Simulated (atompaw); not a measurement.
## Pseudopotential generation for Fe

- system: iron (Fe, Z = 26), core [Ne], reference valence 3s2 3p6 3d6 4s0 4p0 (an ion of charge +2), valence charge 16.
- method: PAW (atompaw) potential, PBEsol, scalar-relativistic, made with atompaw 4.2.0.5

### Results in brief

- outcome: generated
- cutoffs needed: 230 Ry and over 300 Ry (the cutoffs, on a coarse ladder, from which the occupation-weighted sum of valence levels, in a spherical-Bessel basis at the reference potential, stays within 10 and 1 mRy of its value at 400 Ry); ghost states and empty shells don't enter this sum
- ghost test: no ghost state below the valence levels in the s, p, d, f channels (spherical-Bessel basis up to 400 Ry, 20 bohr box)
- lowest eigenvalue of the overlap operator S in a Bessel basis (separate test): 0.5 (s channel)
- overlap eigenvalues printed by atompaw (projector basis): 0.457, 1.72, 4.8, 50.5, 250, 1.07e+04
- share of each valence orbital outside the PAW sphere: 3s 0 %, 4s 69 %, 3p 1 %, 4p 83 %, 3d 7 %
- range over which the phases arctan(r u′/u) at the test radius agree within 0.05 rad (a looser test near the poles than one of phase shifts): s: up to about 5.0 Ry; p: over the whole range computed; d: up to about 1.2 Ry
- valence energy, all-electron and PAW: −324.3739 and −324.3740 Ry
- hardware: 1 CPU thread, shared host
- wall time: 2.6 s

### The input
```
Fe 26
GGA-PBESOL scalarrelativistic loggrid 1500 logderivrange -10 5 376
4 4 3 0 0 0
4 0 0
4 1 0
3 2 6
0 0 0
c
c
v
v
c
v
v
v
2
2.02 2.02 1.98 1.50
n
n
y
-0.85
n
custom polynom2 7 10 vanderbiltortho sinc
3 0 troulliermartins
0.96
2.02
1.28
1.44
2.02
2.02
```

The lines that ask for output files, and the closing END, are left off the end of the input.

Run as:
```bash
atompaw < Fe.input > Fe.log
```

### Output
```
 Completed calculations for Fe (AE)

 Exchange-correlation type: GGA, Perdew-Burke-Ernzerhof modified (PBEsol)

 Radial integration grid is logarithmic
 r0 =   3.1899155E-04 h =   8.2937802E-03   n =      1500 rmax =   8.0000000E+01

 Scalar relativistic calculation

 AEatom converged in  22 iterations
   nz     =  26.00
   delta  =       9.928760179976E-17

 All Electron Orbital energies:
  n  l      occupancy      energy
  1  0      2.0000000E+00 -5.1524718E+02
  2  0      2.0000000E+00 -6.1515213E+01
  3  0      2.0000000E+00 -8.2444829E+00
  4  0      0.0000000E+00 -1.4694546E+00
  2  1      6.0000000E+00 -5.2636148E+01
  3  1      6.0000000E+00 -5.7586098E+00
  4  1      0.0000000E+00 -1.0346113E+00
  3  2      6.0000000E+00 -1.8877937E+00

 Total energy
   Total                    :    -2540.69785964892344

 ---
 Completed calculations for Fe (SC)

 Exchange-correlation type: GGA, Perdew-Burke-Ernzerhof modified (PBEsol)

 Radial integration grid is logarithmic
 r0 =   3.1899155E-04 h =   8.2937802E-03   n =      1500 rmax =   8.0000000E+01

 Scalar relativistic calculation

 SCatom converged in   2 iterations
   nz     =  26.00
   delta  =       4.980718413670E-17

 Valence Electron Orbital energies:
  n  l      occupancy      energy
   3  0      2.0000000E+00 -8.2444829E+00
   4  0      0.0000000E+00 -1.4694546E+00
   3  1      6.0000000E+00 -5.7586098E+00
   4  1      0.0000000E+00 -1.0346113E+00
   3  2      6.0000000E+00 -1.8877937E+00

 Total energy
   Total                    :    -2540.69785966069412
   Valence                  :     -324.37391758109811

 PAW parameters:
       lmax =            2
         rc =    2.0293769053663744
        irc =         1057
   rc_shape =    2.0293769053663744
    rc_vloc =    1.9959868969209105
    rc_core =    1.5054592805377087
   Vloc: Norm-conserving Troullier-Martins with l= 3;e=   0.0000E+00
   Projector type: improved polynomial pseudization + Vanderbilt ortho.
   Sinc^2 compensation charge shape zeroed at rc

 Number of basis functions     6
 No.   n  nodes  l      Energy         Cp coeff         Occ
  1    3    2    0   -0.8244483E+01 -0.7206969E+00  0.2000000E+01
  2    4    3    0   -0.1469455E+01  0.2417474E+01  0.0000000E+00
  3    3    1    1   -0.5758610E+01 -0.7712037E+00  0.6000000E+01
  4    4    2    1   -0.1034611E+01  0.3621923E+02  0.0000000E+00
  5    3    0    2   -0.1887794E+01 -0.2451171E+01  0.6000000E+01
  6  999    1    2   -0.8500000E+00 -0.5070187E+01  0.0000000E+00

 Eigenvalues of overlap operator (in the basis of projectors):
    1        4.56970204E-01
    2        1.71942838E+00
    3        4.80282262E+00
    4        5.05248753E+01
    5        2.49981121E+02
    6        1.07021678E+04

 Orbital leakage outside PAW augmentation regions
   orb  is_core?  %out_of_sphere
   1 0    T           0.00
   2 0    T           0.00
   3 0    F           0.23
   4 0    F          68.98
   2 1    T           0.00
   3 1    F           0.67
   4 1    F          83.03
   3 2    F           7.23

 Summary of PAW energies
   Total valence energy     :   -324.37395303613926
   Smooth energy            :      8.01920907337902
   One center               :   -332.39316210951830
   Smooth kinetic           :     34.65672171785409
   Vloc energy              :    -21.41333674403690
   Smooth exch-corr         :     -9.69166781470147
   One-center xc            :    -98.21908307642363
```

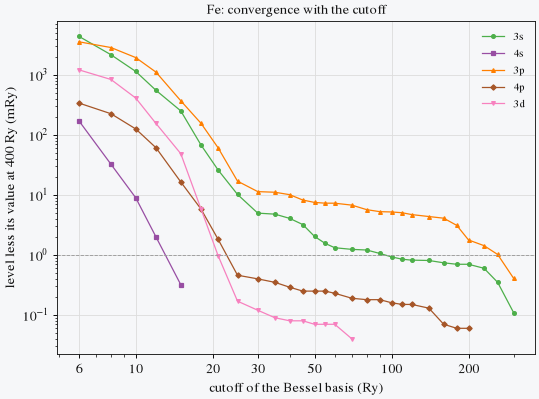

The pseudo-atom Hamiltonian at the reference potential is diagonalised in spherical Bessel functions (20 bohr box) up to the cutoff. Curves: distance of each valence level from its value at 400 Ry.

- Cutoffs for 10 and 1 mRy in the occupation-weighted sum of levels: 230 Ry and over 300 Ry, on the ladder of cutoffs that was run.
- Hardest occupied shell: 3p: its level needs 300 Ry to come within 1 mRy, against 100 Ry for 3s.
- Cutoffs from which each level stays within 1 mRy: 3s: 100 Ry; 4s: 15 Ry; 3p: 300 Ry; 4p: 25 Ry; 3d: 21 Ry.

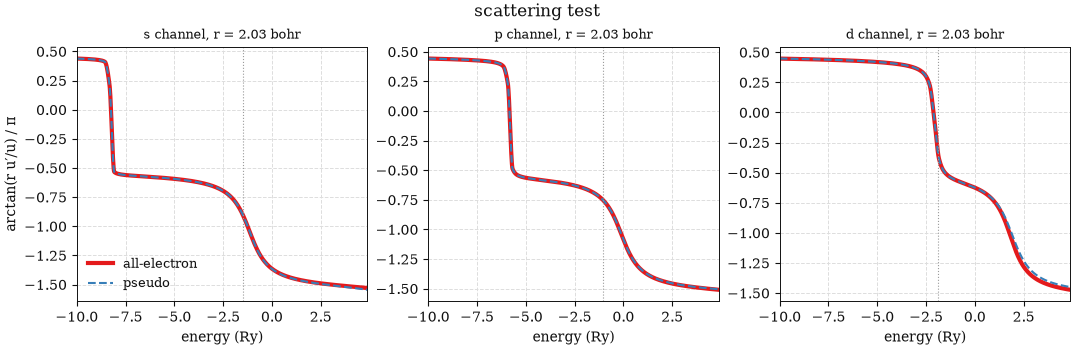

Unwrapped phase arctan(r u′/u) in units of π against energy, all-electron (solid) and pseudo (dashed); the pseudo phase is matched to the all-electron one at the reference energy. Here u = r R(r). A near-vertical step is a level narrower than the spacing of the points behind the curves. The dotted line marks the reference energy of the channel.

- Ghost states: the plot shows none: the two phases stay within 0.18 rad of each other in all channels drawn. The separate test gives: no ghost state below the valence levels in the s, p, d, f channels.
- Range over which the phases agree within 0.05 rad: s: up to about 5.0 Ry; p: over the whole range drawn; d: up to about 1.2 Ry.

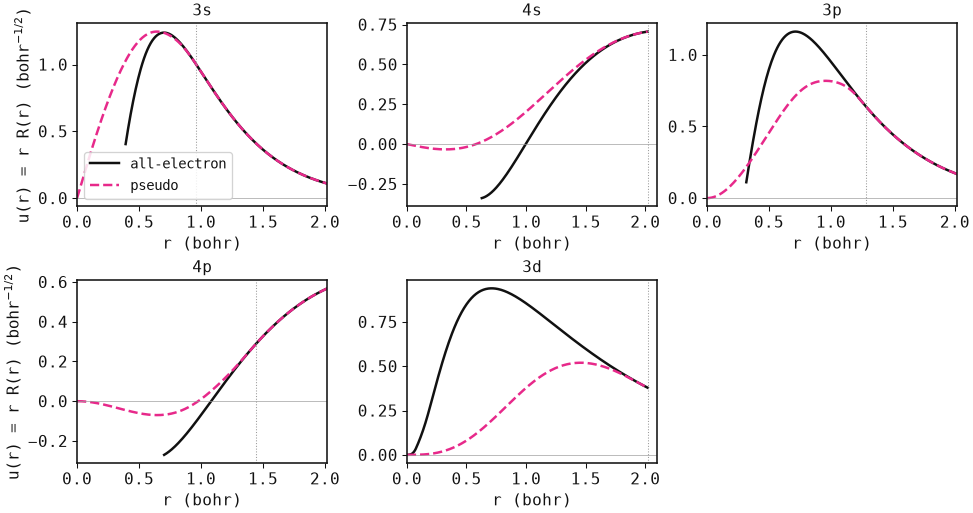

All-electron valence functions (solid) with their pseudo partners (dashed). Dotted lines mark the matching radii. The innermost oscillations of some all-electron curves aren't drawn. Pseudo-waves: 3s has no node; 4s has a node at about 0.6 bohr; 3p has no node; 4p has a node at about 1.0 bohr; 3d has no node. A node in 4s and 4p is allowed, since a lower shell of the same l is also in the valence.
